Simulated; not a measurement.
C: single-point calculation

- system: C (P4/mmm, 4 atoms in the cell)
- method: DFT PBE, scalar-relativistic, plane waves, PAW, spin-polarised

The structure was made by a generator, so it may or may not be a known phase. Figures and captions count atoms from 1; the log counts them from 0 in places.

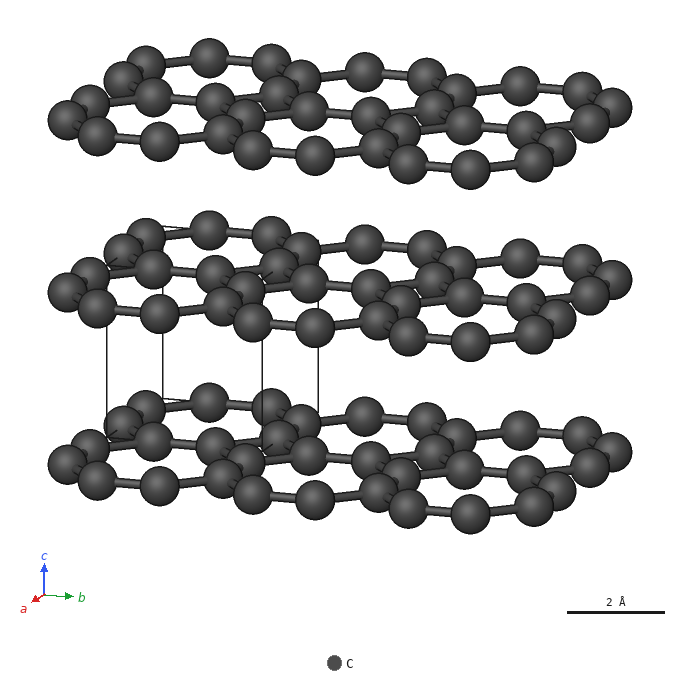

*The structure (ball-and-stick view of the cell of the calculation, repeated 2 × 3 × 2, seen slightly off an axis). An atom can appear more than once, as a periodic image.*

Near neighbours in the periodic cell (some may lie outside the picture): C has 3 C at 1.37 to 1.46 Å.

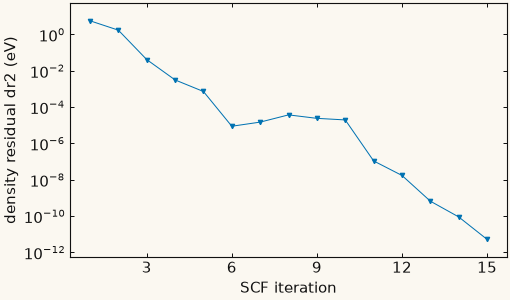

*Convergence of the self-consistent field: density residual dr2 against the SCF iteration.*

The residual comes down, with one marked jump up, by a factor of about 2.5, at step 8.

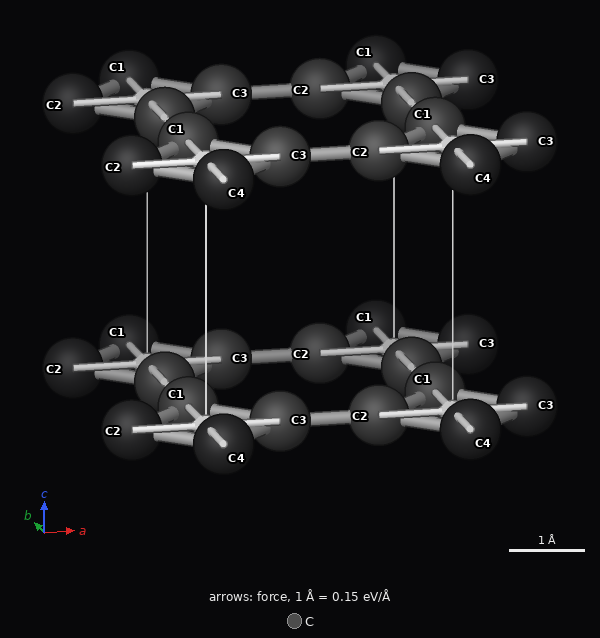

*Forces on the atoms as white arrows (ball-and-stick view of the cell of the calculation, seen slightly off an axis; neighbours outside the cell are drawn fainter; atoms are numbered from 1 in the order of the input).*

The largest act on all 4 C atoms (0.20 eV/Å). The geometry is not a stationary point of this energy.

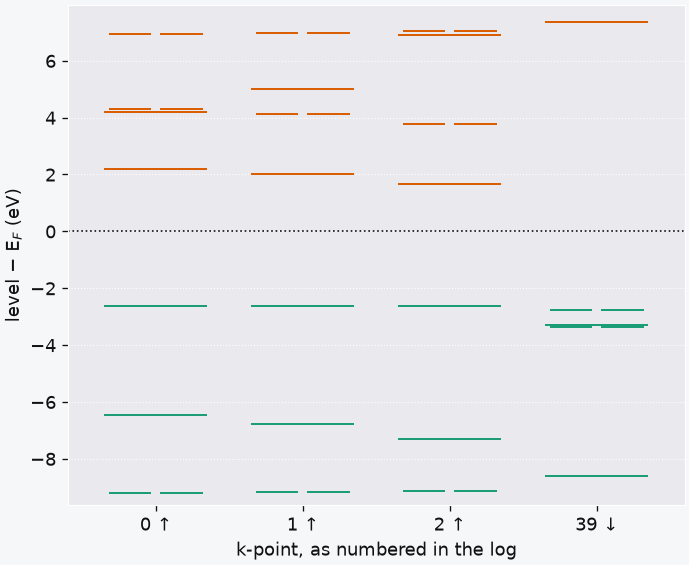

*Kohn–Sham levels near the Fermi level (dotted) at the few k-points that the log prints; levels within 0.02 eV of each other stand side by side.*

The system is metallic on the full mesh.

The input and output of the run follow.

### Input file
```yaml
crystal:
  lattice:
    - [3.4284251973, 0.0, 0.0]
    - [0.0, 3.4284251973, 0.0]
    - [0.0, 0.0, 3.6923647672]
  atoms:
    - { symbol: C, position: [0.0, 0.3004501234, 0.0], spin: 1.0 }
    - { symbol: C, position: [0.6995498766, 0.0, 0.0], spin: 1.0 }
    - { symbol: C, position: [0.3004501234, 0.0, 0.0], spin: 1.0 }
    - { symbol: C, position: [0.0, 0.6995498766, 0.0], spin: 1.0 }
basis:
  ecutwfc: 420
kpoints:
  mp_grid: { grid: [6, 6, 6] }
hamiltonian:
  xc: pbe
scf:
  occupations: { method: gaussian, width: 0.1 }
  lower_state_search: "off"
output:
  forces: true
  stress: true
  eigenvalues: true
  populations: true
magnetization:
  spin_polarized: true
```

Launch command:
```bash
dft run input.yaml --threads 1 --pin off --max-ram 2560MiB --backend cpu --events-out ev --progress --plain --runs-dir out
```

### What the program printed
```
Engine: dft, aarch64-unknown-linux-gnu
Pseudopotentials: kind: paw
Pseudopotential: C, paw, valence charge 4, recommended cutoff 420 eV (normal), C.paw
Functional definition: PBE
  parameter kappa = 0.804
  parameter beta = 0.06672455060314922
  exchange = pbe_x(kappa = kappa, mu = beta*pi^2/3)
  correlation = pbe_c(beta = beta)
Crystal: 4 atoms, lattice volume = 43.400 Å³
Basis set: ecut = 420 eV, 857 PW (Γ), exchange–correlation on 48×48×50 points (8 copies of the dense FFT grid, shifted against one another)
Bands: 14, of which v1, the nominal top of the filled ones, is band 8 counted from 1 (7 counted from 0)
Symmetry: 16 space group operations
Space group: P4/mmm (ITA 123), of the structure as read, at distance tolerance 3.5e-5 Å
Magnetic group: BNS 123.339 (UNI 999), of the structure as read, at distance tolerance 3.5e-5 Å
k-points: 40 of 216
Non-local potential: C, projectors of the file, l = 0: 2, l = 1: 2, l = 2: 1
PAW form: soft (Blöchl's): semilocal exchange-correlation on the pseudo side does not see the compensation charge
PAW one-centre angular grid: C, 110 points (default); XC on 64 Gauss nodes
Initial density: superposition of atomic densities (chi_scale 0.1, normalization cell)
Starting moments: Σ|m| = 4 μB on 4 of 4 sites
Initial wavefunctions: pseudopotential atomic-orbital guess
Functional: x = pbe(κ = 0.804, μ = 0.2195149727645171), c = pbe(β = 0.06672455060314922)
SCF iter   1: F=—  HF=-1002.451461 eV  |F-HF|=—  |Δ(HF+E_count)|=         —  Δρ=1.08e-1 (↑5.89e-2 ↓1.08e-1)  dr2=5.62e0  dr2_m=1.66e0  M=0.436 μB ∫|m|=0.447 μB  β_m=0.30  ethr=3.10e-3  ⟨swp⟩=5.8  Hψ=6186  notcnv=0
preconditioner: auto → none  [insulator: Δε(μ)=0.108 eV  Ē_g=16.969 eV  σ=0.100 eV  W_gap=0.55  n_scr=6 (ndim 8)  ℏωp=22.5 eV  f_vac=0.022  D(μ)=0.16/eV (n_scr^D=0)  ε∞_Penn≈2.8]
SCF iter   2: F=—  HF=-1001.514594 eV  |F-HF|=—  |Δ(HF+E_count)|=   9.37e-1  Δρ=7.05e-2 (↑4.20e-2 ↓7.05e-2)  dr2=1.71e0  dr2_m=8.68e-1  M=0.372 μB ∫|m|=0.378 μB  β_m=0.30  ethr=3.10e-3  ⟨swp⟩=2.1  Hψ=2715  notcnv=0  defer=95
SCF iter   3: F=—  HF=-1001.275260 eV  |F-HF|=—  |Δ(HF+E_count)|=   2.39e-1  Δρ=3.51e-2 (↑3.51e-2 ↓3.44e-2)  dr2=4.11e-2  dr2_m=4.54e-1  M=0.304 μB ∫|m|=0.311 μB  β_m=0.30  ethr=3.10e-3  ⟨swp⟩=2.6  Hψ=2226  notcnv=0  defer=95
SCF iter   4: F=—  HF=-1001.459468 eV  |F-HF|=—  |Δ(HF+E_count)|=   1.84e-1  Δρ=2.43e-2 (↑2.43e-2 ↓2.43e-2)  dr2=3.10e-3  dr2_m=2.33e-1  M=0.267 μB ∫|m|=0.274 μB  β_m=0.30  ethr=2.57e-4  ⟨swp⟩=3.0  Hψ=2446  notcnv=0  defer=93
SCF iter   5: F=—  HF=-1001.553823 eV  |F-HF|=—  |Δ(HF+E_count)|=   9.44e-2  Δρ=1.80e-2 (↑1.80e-2 ↓1.77e-2)  dr2=7.15e-4  dr2_m=1.27e-1  M=0.213 μB ∫|m|=0.221 μB  β_m=0.30  ethr=1.94e-5  ⟨swp⟩=2.2  Hψ=1502  notcnv=0  defer=93
SCF iter   6: F=—  HF=-1001.605534 eV  |F-HF|=—  |Δ(HF+E_count)|=   5.17e-2  Δρ=1.34e-2 (↑1.34e-2 ↓1.34e-2)  dr2=8.71e-6  dr2_m=7.14e-2  M=0.161 μB ∫|m|=0.169 μB  β_m=0.30  ethr=4.47e-6  ⟨swp⟩=2.0  Hψ=1563  notcnv=0  defer=93
SCF iter   7: F=—  HF=-1001.635142 eV  |F-HF|=—  |Δ(HF+E_count)|=   2.96e-2  Δρ=1.02e-2 (↑1.02e-2 ↓1.01e-2)  dr2=1.47e-5  dr2_m=4.10e-2  M=0.119 μB ∫|m|=0.127 μB  β_m=0.30  ethr=5.44e-8  ⟨swp⟩=3.1  Hψ=2207  notcnv=0  defer=93
Mixer restart at iter 7: flushing history
spin-set hold released at iteration 7 (site moments contracting): the magnetisation degrees of freedom join the quasi-Newton model from the next iteration; the mixer history was flushed
SCF iter   8: F=—  HF=-1001.652444 eV  |F-HF|=—  |Δ(HF+E_count)|=   1.73e-2  Δρ=7.74e-3 (↑7.74e-3 ↓7.69e-3)  dr2=3.68e-5  dr2_m=2.37e-2  M=0.088 μB ∫|m|=0.095 μB  β_m=0.65  ethr=5.44e-8  ⟨swp⟩=3.2  Hψ=2140  notcnv=0  defer=93
SCF iter   9: F=—  HF=-1001.676694 eV  |F-HF|=—  |Δ(HF+E_count)|=   2.42e-2  Δρ=6.44e-4 (↑6.44e-4 ↓6.34e-4)  dr2=2.37e-5  dr2_m=1.58e-4  M=0.005 μB ∫|m|=0.008 μB  β_m=0.76  ethr=5.44e-8  ⟨swp⟩=4.3  Hψ=2756  notcnv=0  defer=93
SCF iter  10: F=—  HF=-1001.676867 eV  |F-HF|=—  |Δ(HF+E_count)|=   1.73e-4  Δρ=2.55e-4 (↑2.55e-4 ↓2.54e-4)  dr2=1.94e-5  dr2_m=2.26e-5  M=0.003 μB ∫|m|=0.005 μB  β_m=0.73  ethr=5.44e-8  ⟨swp⟩=3.1  Hψ=2082  notcnv=0  defer=93
SCF iter  11: F=—  HF=-1001.676931 eV  |F-HF|=—  |Δ(HF+E_count)|=   6.43e-5  Δρ=9.14e-5 (↑9.14e-5 ↓8.64e-5)  dr2=1.07e-7  dr2_m=3.12e-6  M=0.001 μB ∫|m|=0.002 μB  β_m=0.80  ethr=5.44e-8  ⟨swp⟩=2.4  Hψ=1822  notcnv=0  defer=93
iter 12 did not close the SCF: its close was put off for a magnetic moment that had not settled (scf_convergence_deferred on its scf_iter line)
SCF iter  12: F=-1001.676936 eV  HF=-1001.676936 eV  |F-HF|=2.68e-9  |Δ(HF+E_count)|=   5.03e-6  Δρ=4.21e-6 (↑3.64e-6 ↓4.21e-6)  dr2=1.69e-8  dr2_m=3.02e-9  M=0.000 μB ∫|m|=0.000 μB  β_m=0.75  ethr=6.25e-10  ⟨swp⟩=10.5  Hψ=7034  notcnv=0
iter 13 did not close the SCF: its close was put off for a magnetic moment that had not settled (scf_convergence_deferred on its scf_iter line)
SCF iter  13: F=-1001.676936 eV  HF=-1001.676936 eV  |F-HF|=1.66e-9  |Δ(HF+E_count)|=  4.67e-10  Δρ=1.77e-6 (↑1.12e-6 ↓1.77e-6)  dr2=6.49e-10  dr2_m=7.04e-10  M=0.000 μB ∫|m|=0.000 μB  β_m=0.87  ethr=1.06e-10  ⟨swp⟩=2.0  Hψ=3462  notcnv=0
iter 14 did not close the SCF: its close was put off for a magnetic moment that had not settled (scf_convergence_deferred on its scf_iter line)
SCF iter  14: F=-1001.676936 eV  HF=-1001.676936 eV  |F-HF|=2.50e-11  |Δ(HF+E_count)|=   2.09e-9  Δρ=3.67e-7 (↑3.67e-7 ↓2.56e-7)  dr2=8.77e-11  dr2_m=2.27e-11  M=0.000 μB ∫|m|=0.000 μB  β_m=0.81  ethr=4.05e-12  ⟨swp⟩=1.2  Hψ=3119  notcnv=0
SCF iter  15: F=-1001.676936 eV  HF=-1001.676936 eV  |F-HF|=5.68e-13  |Δ(HF+E_count)|=  8.07e-12  Δρ=1.01e-7 (↑1.01e-7 ↓5.12e-8)  dr2=5.09e-12  dr2_m=1.47e-12  M=0.000 μB ∫|m|=0.000 μB  ethr=1.00e-12  ⟨swp⟩=1.0  Hψ=3038  notcnv=0
WARN: the starting moments were not kept: the SCF closed with an absolute magnetisation of 1.0e-6 μB, where they sum to 4 μB in size (4 sites). That is at most 0.1 of that sum. Measured as dr2_m measures the in/out step, that magnetisation stands 2.3e-13 eV from none, at or under the dr2_threshold of 1.0e-7 eV: it is no larger than a step whose dr2_m would equal this threshold. The system may hold no moment; this SCF shows only that its start led to no more than that. To try another start: raise the starting moments (crystal.atoms[].spin, magnetization.per_species, magnetization.initial_magnetization, or on a non-collinear deck that types none of these the spinor_matrix: blocks that start its atoms; where the total moment is fixed, keep their sum and leave initial_magnetization as it is; typed ones take the place of any that the run laid by itself, positive ones on a crystal's lanthanoids without a Hubbard term where scf.initial_density.shell_occupations: [] is typed) or, if the notice of its spin-set hold's release reads "site moments contracting" or "site moments show no strong build", lengthen the hold (scf.mixing.spin_hold: { on: { confirm: 4 } }). Each may lead to a state that holds a moment. A second SCF, from the converged charge density, with the starting moments and any scf.initial_density.shell_occupations laid on it anew, would have followed, and was not run: the deck does not ask for one (magnetization.retry_lost_moments is false, the default). To let it run, set magnetization.retry_lost_moments: true and run the deck again, where that key's refused combinations let it; where memory then withholds it, that run's warning says so.
SCF 1 converged in 15 iterations: F = -1001.676936 eV  dr2 = 5.09e-12
  greatest PAW one-centre occupation: 0.674 electrons in one spin orbital (limit 2), on the C atom at site 3 (counted from 0), in its partial waves of l = 0
SCF converged after 15 iterations
Magnetization: 0.0000 μB (8.0000 up, 8.0000 down)
Absolute magnetization: 0.0000 μB (∫|ρ↑−ρ↓|, with the PAW one-centre terms)
Spin contamination: 0.0000 ħ² per cell (⟨S²⟩ above its minimum at these occupations)
Per-site moments (μB) at R_I (Å): [(6.968340418004598e-8, 0.5644170056691754), (6.96834041760554e-8, 0.5644170056691754), (6.968340417342471e-8, 0.5644170056691754), (6.96834041671137e-8, 0.5644170056691754)]
Free energy (F): -1001.676936 eV
Harris-Foulkes:  -1001.676936 eV  (|F-HF|=5.68e-13)
Internal energy: -1001.674086 eV  (E = F + TS)
E sigma→0 (E₀):  -1001.675511 eV
Entropy (-TS):   -0.002850 eV (-0.713 meV/atom)
Fermi energy:    4.497819 eV
--- Per-component energies (eV) ---
  E_band       = -66.301775
  E_kinetic    = 362.162666
  E_local      = -769.420938  (includes V_loc(G=0)·N_el)
  E_nonlocal   = 109.633283
  E_hartree    = 247.454820
  E_xc         = -191.266331
  E_vxc        = -236.664929  (∫ρ·V_xc dr)
  E_paw        = -397.152306  (= ΣΔE_a)
  E_vpaw       = -26.921525  (= ΣTr[D̂ρ^β])
  E_aug_tail   = 0.000027  (compensation charges beyond the density's cutoff)
  E_ewald      = -363.085306
  E_smearing   = -0.002850  (= −TS)
  E_closure    = 0.000000  (closes the sum)
  Σ components = -1001.676936   (vs F -1001.676936, Δ=0.00e0)
--- Forces (eV/Å), atoms counted from 1 ---
  atom   1  C      0.00000000    -0.19933628     0.00000000
  atom   2  C      0.19933628     0.00000000     0.00000000
  atom   3  C     -0.19933628     0.00000000     0.00000000
  atom   4  C      0.00000000     0.19933628     0.00000000
  max |Σ_I F_I| component: 5.55e-17 eV/Å
--- Stress (GPa, compression-positive) ---
        4.791444       0.000000       0.000000
        0.000000       4.791444       0.000000
        0.000000       0.000000       0.081418
  P = ⅓ Tr σ = 3.2214 GPa (32.214 kbar)
--- Band table (eV; the first three rows and the last of 80) ---
  k-point 0 ↑: bands = ["-14.6778", "-6.6611", "-6.1802", "-4.7053", "-4.7053", "-1.9520", "1.8554", "6.6787", "8.6833", "8.8179", "8.8179", "11.4437", "11.4437", "14.9991"]
  k-point 1 ↑: bands = ["-14.6474", "-6.6440", "-6.1693", "-4.6869", "-4.6869", "-2.2620", "1.8619", "6.4986", "8.6261", "8.6261", "9.5154", "11.4758", "11.4758", "15.2020"]
  k-point 2 ↑: bands = ["-14.5854", "-6.6095", "-6.1456", "-4.6499", "-4.6499", "-2.8166", "1.8746", "6.1584", "8.2696", "8.2696", "11.4148", "11.5355", "11.5355", "15.6722"]
  k-point 39 ↓: bands = ["-12.5874", "-9.6872", "-9.6872", "-4.0905", "1.1377", "1.1377", "1.2071", "1.7327", "1.7327", "11.8755", "12.6194", "14.0110", "15.8764", "16.5434"]
--- Löwdin populations: 4 sites ---
  site symbol       q [e]    m [muB]
     0      C      3.9555     0.0000
     1      C      3.9555     0.0000
     2      C      3.9555     0.0000
     3      C      3.9555     0.0000
  spilling = 0.011123 (of n_electrons = 16.000000)
```

### File populations.tsv
```
# site	symbol	l	j	q_up	q_dn
# orbitals = lowdin
# n_electrons = 16.000000
# spilling = 0.011123
0	C	0_2S	-	0.458444	0.458444
0	C	1_2P	-	1.519311	1.519310
1	C	0_2S	-	0.458444	0.458444
1	C	1_2P	-	1.519311	1.519310
2	C	0_2S	-	0.458444	0.458444
2	C	1_2P	-	1.519311	1.519310
3	C	0_2S	-	0.458444	0.458444
3	C	1_2P	-	1.519311	1.519310
```

### Results in brief

- outcome: converged
- space group (tolerance 0.01 Å): P4/mmm (123)
- electrons treated: 16
- free energy: −1001.6769 eV
- Fermi energy: 4.498 eV
- gap on the k-point mesh: none (metallic)
- net moment of the cell: 0.00 μB
- integrated absolute moment: 0.00 μB
- pressure: 3.22 GPa
- largest force (length of the vector): 0.199 eV/Å
- hardware: 1 thread of Arm Neoverse V2, 112 GiB of memory available, shared host
- wall time: 5.2 s
- peak memory: 0.28 GiB

The program warns: some starting moments were not kept.
